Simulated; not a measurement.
## Geometry relaxation of CH5GaO (part 1 of 2)

CH5GaO, computed with RHF/def2-mTZVP.

The input holds or restrains some coordinates. It belongs to a series of runs on one base structure; here: pulled along the bonds that form and break, towards end B. Figures and captions count atoms from 1; the log counts them from 0 in places.

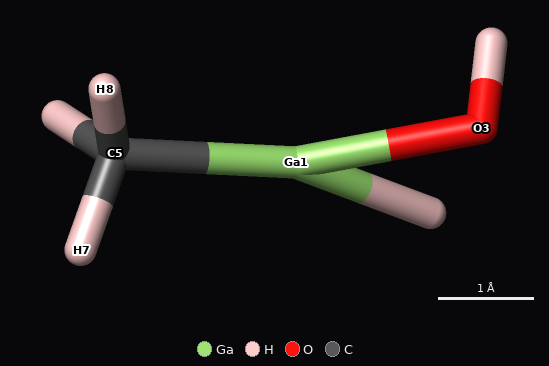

Figure 1. The structure as given in the input (stick view, seen at a tilt; atoms are numbered from 1 in the order of the input). Sticks mark near contacts. Bond lengths as drawn: C–Ga 1.98 Å, C–H 1.11 Å, Ga–H 1.77 Å, Ga–O 1.99 Å and H–O 1.01 Å.

### Input file
```yaml
crystal:
  periodic: [false, false, false]
  atoms:
    - { symbol: Ga, position_ang: [0.0, 0.0, 0.0] }
    - { symbol: H, position_ang: [1.0752, 0.0, 1.406] }
    - { symbol: O, position_ang: [1.9596, 0.0, 0.3462] }
    - { symbol: H, position_ang: [2.2595, -0.9519, 0.1913] }
    - { symbol: C, position_ang: [-1.7147, 0.0, -0.99] }
    - { symbol: H, position_ang: [-2.2748, -0.9305, -0.7608] }
    - { symbol: H, position_ang: [-2.3188, 0.8797, -0.6846] }
    - { symbol: H, position_ang: [-1.513, 0.0508, -2.0803] }
basis:
  gaussian: { orbitals: def2-mTZVP }
hamiltonian:
  xc: hf
relax:
  f_tol: 0.15
  max_steps: 25
  restrain:
    - { distance: [1, 2], at: 1.01, k: 30.0 }
    - { distance: [0, 1], at: 2.77, k: 30.0 }
    - { distance: [0, 2], at: 2.99, k: 30.0 }
```

Run on 1 thread of Arm Neoverse V2, 24 GiB of memory available, shared host.

Run as:
```bash
dft run input.yaml --threads 1 --pin off --max-ram 2048MiB --backend cpu --events-out ev --progress --plain --runs-dir out
```

### Log
```
The last accepted step is kept in [file] (removed where the run ends without a failure and the disk answers)
Engine: dft, aarch64-unknown-linux-gnu
Functional definition: HF
  exchange = exact_x
  correlation = 0
958 factors; integrals over basis functions are off by at most 6.3e-4 eV
mean field evaluation 1: about -55473.5925 eV, gradient 4.5e1 eV
mean field evaluation 2: about -55473.6745 eV, gradient 4.6e1 eV
mean field evaluation 4: about -55477.9859 eV, gradient 4.8e0 eV
mean field evaluation 8: about -55478.0911 eV, gradient 6.5e-1 eV
mean field -55478.10120383 eV, -2038.7826148330 hartree, gradient 2.1e-5 eV, S^2 0.000000; 0 other end points of the search recorded, 0 dependent functions left out
the calculation of the forces begins
reference -55478.10120383 eV, -2038.7826148330 hartree; 25, 25 occupied and 69, 69 virtual orbitals, 958 factors
relax step   1: F+E_penalty+E_count = -55478.10120383 eV  Δ(F+E_penalty+E_count) = +0.000e0 eV  max|allowed force component| = 3.081e0 eV/Å  E_restraint = 32.05896383 eV  max|allowed force component, restraints' pulls added| = 4.794e1 eV/Å  Δτ_max = 0.0000 Å  (43 SCF iters, accepted)
  distance H 1 - O 2 = 1.3803 Å
  distance Ga 0 - H 1 = 1.7700 Å
  distance Ga 0 - O 2 = 1.9899 Å
these checks for a lower state are left out or cut short: starts, cluster_reference, orbital_swaps, neighbouring_geometries, increment
958 factors; integrals over basis functions are off by at most 7.0e-4 eV
mean field evaluation 16: about -55476.8197 eV, gradient 1.2e1 eV
mean field -55477.51756733 eV, -2038.7611665875 hartree, gradient 1.4e-5 eV, S^2 0.000000; 0 other end points of the search recorded, 0 dependent functions left out
[... from here on the field's lines of each further geometry are left out, up to the last ...]
relax step   2: F+E_penalty+E_count = -55477.51756733 eV  Δ(F+E_penalty+E_count) = +5.836e-1 eV  max|allowed force component| = 4.726e0 eV/Å  E_restraint = 17.39337610 eV  max|allowed force component, restraints' pulls added| = 3.277e1 eV/Å  Δτ_max = 0.1919 Å  (47 SCF iters, accepted)
relax step   3: F+E_penalty+E_count = -55477.48535266 eV  Δ(F+E_penalty+E_count) = +3.221e-2 eV  max|allowed force component| = 6.865e0 eV/Å  E_restraint = 6.04629795 eV  max|allowed force component, restraints' pulls added| = 1.676e1 eV/Å  Δτ_max = 0.1949 Å  (43 SCF iters, accepted)
relax step   4: F+E_penalty+E_count = -55478.57828538 eV  Δ(F+E_penalty+E_count) = -1.093e0 eV  max|allowed force component| = 7.795e0 eV/Å  E_restraint = 1.11160174 eV  max|allowed force component, restraints' pulls added| = 6.679e0 eV/Å  Δτ_max = 0.1950 Å  (39 SCF iters, accepted)
relax step   5: F+E_penalty+E_count = -55480.09504315 eV  Δ(F+E_penalty+E_count) = -1.517e0 eV  max|allowed force component| = 3.093e0 eV/Å  E_restraint = 0.07402183 eV  max|allowed force component, restraints' pulls added| = 2.117e0 eV/Å  Δτ_max = 0.1947 Å  (40 SCF iters, accepted)
relax step   6: F+E_penalty+E_count = -55480.91456984 eV  Δ(F+E_penalty+E_count) = -8.195e-1 eV  max|allowed force component| = 1.691e0 eV/Å  E_restraint = 0.03400367 eV  max|allowed force component, restraints' pulls added| = 1.706e0 eV/Å  Δτ_max = 0.1945 Å  (39 SCF iters, accepted)
relax step   7: F+E_penalty+E_count = -55481.12971637 eV  Δ(F+E_penalty+E_count) = -2.151e-1 eV  max|allowed force component| = 1.630e0 eV/Å  E_restraint = 0.11582939 eV  max|allowed force component, restraints' pulls added| = 2.882e0 eV/Å  Δτ_max = 0.1947 Å  (40 SCF iters, accepted)
relax step   8: F+E_penalty+E_count = -55481.23562501 eV  Δ(F+E_penalty+E_count) = -1.059e-1 eV  max|allowed force component| = 1.132e0 eV/Å  E_restraint = 0.04457336 eV  max|allowed force component, restraints' pulls added| = 9.819e-1 eV/Å  Δτ_max = 0.2000 Å  (39 SCF iters, accepted)
relax step   9: F+E_penalty+E_count = -55481.30153857 eV  Δ(F+E_penalty+E_count) = -6.591e-2 eV  max|allowed force component| = 1.197e0 eV/Å  E_restraint = 0.03668685 eV  max|allowed force component, restraints' pulls added| = 9.462e-1 eV/Å  Δτ_max = 0.2000 Å  (38 SCF iters, accepted)
relax step  10: F+E_penalty+E_count = -55481.34871724 eV  Δ(F+E_penalty+E_count) = -4.718e-2 eV  max|allowed force component| = 1.121e0 eV/Å  E_restraint = 0.02666418 eV  max|allowed force component, restraints' pulls added| = 6.598e-1 eV/Å  Δτ_max = 0.2000 Å  (39 SCF iters, accepted)
relax step  11: F+E_penalty+E_count = -55481.38597651 eV  Δ(F+E_penalty+E_count) = -3.726e-2 eV  max|allowed force component| = 1.132e0 eV/Å  E_restraint = 0.02628577 eV  max|allowed force component, restraints' pulls added| = 2.332e-1 eV/Å  Δτ_max = 0.0742 Å  (40 SCF iters, accepted)
relax step  12: F+E_penalty+E_count = -55481.39434137 eV  Δ(F+E_penalty+E_count) = -8.365e-3 eV  max|allowed force component| = 1.083e0 eV/Å  E_restraint = 0.02758556 eV  max|allowed force component, restraints' pulls added| = 1.872e-1 eV/Å  Δτ_max = 0.0381 Å  (38 SCF iters, accepted)
relax step  13: F+E_penalty+E_count = -55481.40600166 eV  Δ(F+E_penalty+E_count) = -1.166e-2 eV  max|allowed force component| = 1.132e0 eV/Å  E_restraint = 0.02613479 eV  max|allowed force component, restraints' pulls added| = 1.688e-1 eV/Å  Δτ_max = 0.1515 Å  (38 SCF iters, accepted)
relax step  14: F+E_penalty+E_count = -55481.35807223 eV  Δ(F+E_penalty+E_count) = +4.793e-2 eV  max|allowed force component| = 1.640e0 eV/Å  E_restraint = 0.03074763 eV  max|allowed force component, restraints' pulls added| = 1.153e0 eV/Å  Δτ_max = 0.1916 Å  (39 SCF iters, rejected (line search))
relax step  15: F+E_penalty+E_count = -55481.41625502 eV  Δ(F+E_penalty+E_count) = -1.025e-2 eV  max|allowed force component| = 1.194e0 eV/Å  E_restraint = 0.02550115 eV  max|allowed force component, restraints' pulls added| = 4.338e-2 eV/Å  Δτ_max = 0.0958 Å  (40 SCF iters, accepted)
relax step  16: F+E_penalty+E_count = -55481.41980694 eV  Δ(F+E_penalty+E_count) = -3.552e-3 eV  max|allowed force component| = 1.282e0 eV/Å  E_restraint = 0.02503236 eV  max|allowed force component, restraints' pulls added| = 1.992e-1 eV/Å  Δτ_max = 0.0960 Å  (40 SCF iters, accepted)
the calculation of the forces begins
reference -55481.42310149 eV, -2038.9046923206 hartree; 25, 25 occupied and 69, 69 virtual orbitals, 958 factors
relax step  17: F+E_penalty+E_count = -55481.42310149 eV  Δ(F+E_penalty+E_count) = -3.295e-3 eV  max|allowed force component| = 1.180e0 eV/Å  E_restraint = 0.02647360 eV  max|allowed force component, restraints' pulls added| = 6.381e-2 eV/Å  Δτ_max = 0.0775 Å  (39 SCF iters, accepted)
  distance H 1 - O 2 = 0.9688 Å
  distance Ga 0 - H 1 = 2.7778 Å
  distance Ga 0 - O 2 = 2.9874 Å
958 factors; integrals over basis functions are off by at most 9.9e-4 eV
mean field evaluation 160: about -55481.2844 eV, gradient 1.2e0 eV
```

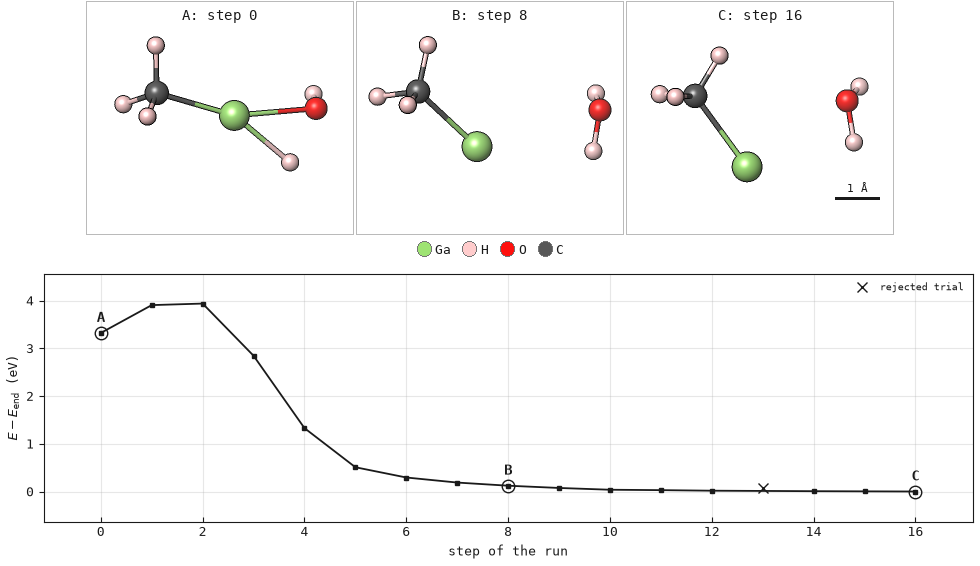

Figure 2. Frames of the restrained relaxation (ball-and-stick view, seen at a tilt) above the curves, on which the letters mark them (the first geometry is step 0 here and step 1 in the log).

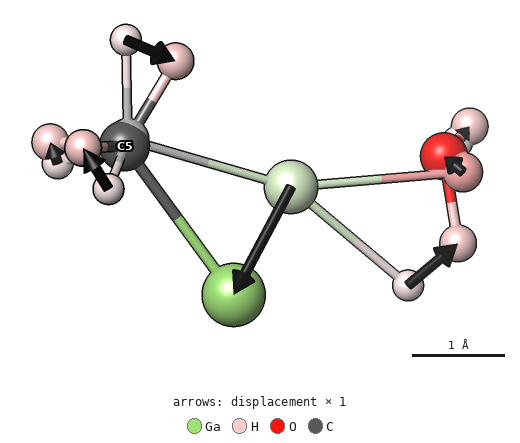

Figure 3. Start (faint) and end (solid) with the displacements as black arrows, at true length (ball-and-stick view, seen at a tilt). The two geometries are laid on each other by the best rigid fit. The energy falls by 3.322 eV in 16 geometry steps. The largest force component goes from 3.1 to 1.2 eV/Å. The line search rejected the trial step at point 13 (counted from 0) and went back. The atom that moves furthest after the best rigid fit is Ga1 (1.40 Å). By element the largest moves are Ga 1.40 Å, H 0.74 Å, O 0.29 Å, C 0.08 Å. Distances before and after: Ga1–H2 1.770 → 2.778 Å, Ga1–O3 1.990 → 2.987 Å, H2–O3 1.380 → 0.969 Å, Ga1–C5 1.980 → 2.048 Å. New bonds form: H2–O3 (1.38 → 0.97 Å). Bonds break: Ga1–H2 (1.77 → 2.78 Å), Ga1–O3 (1.99 → 2.99 Å). Among the angles that change: H6–C5–H7 109.4° → 107.1°, Ga1–C5–H6 109.5° → 111.5°. (Atoms are counted from 1 in the order of the input.)

```
mean field -55481.42310149 eV, -2038.9046923206 hartree, gradient 7.2e-6 eV, S^2 0.000000; 1 other end points of the search recorded, 0 dependent functions left out
the calculation of the forces begins
reference -55481.42310149 eV, -2038.9046923206 hartree; 25, 25 occupied and 69, 69 virtual orbitals, 958 factors
Total energy: -55481.42310149 eV, -2038.9046923206 hartree
Atom 0 at    -1.056033     0.099523     0.952989 Å, force    -0.133253     0.004762    -0.069177 eV/Å
Atom 1 at     1.702514    -0.129370     1.185490 Å, force     0.379476    -0.033024    -1.166479 eV/Å
Atom 2 at     1.831639    -0.137641     0.225370 Å, force    -0.194825    -0.029135     1.180416 eV/Å
Atom 3 at     2.461804    -0.824298     0.052918 Å, force    -0.060805     0.052633     0.024446 eV/Å
Atom 4 at    -1.760529     0.021661    -0.968030 Å, force    -0.050339    -0.000601     0.002738 eV/Å
Atom 5 at    -2.236746    -0.936277    -1.180707 Å, force     0.027364     0.051151     0.012314 eV/Å
Atom 6 at    -2.507285     0.796909    -1.145869 Å, force     0.057080    -0.054239    -0.004349 eV/Å
Atom 7 at    -0.962364     0.157593    -1.694360 Å, force    -0.024697     0.008452     0.020091 eV/Å
Dipole moment:     0.257850    -0.253261     0.082330 e Å
```

### Trajectory as extended XYZ (Å, eV, eV/Å), 17 frames, from step=1 to step=17
```
8
Properties=species:S:1:pos:R:3:forces:R:3 step=1 energy=-55478.10120
Ga    0.0000    0.0000    0.0000   -0.1742   0.3108   3.0809
H     1.0752    0.0000    1.4060   -1.3307  -0.0283   0.0829
O     1.9596    0.0000    0.3462    1.4452  -2.6524  -2.3123
H     2.2595   -0.9519    0.1913   -0.2395   2.3976   0.5011
C    -1.7147    0.0000   -0.9900   -0.0184  -0.0188  -1.6551
H    -2.2748   -0.9305   -0.7608    0.4792   0.7572  -0.1625
H    -2.3188    0.8797   -0.6846    0.5600  -0.7193  -0.1989
H    -1.5130    0.0508   -2.0803   -0.7216  -0.0468   0.6638
```

Cost: the run behind this (8 atoms in its input) took 30 s on one thread of Arm Neoverse V2. The machine was shared with other jobs. The program was a development build.
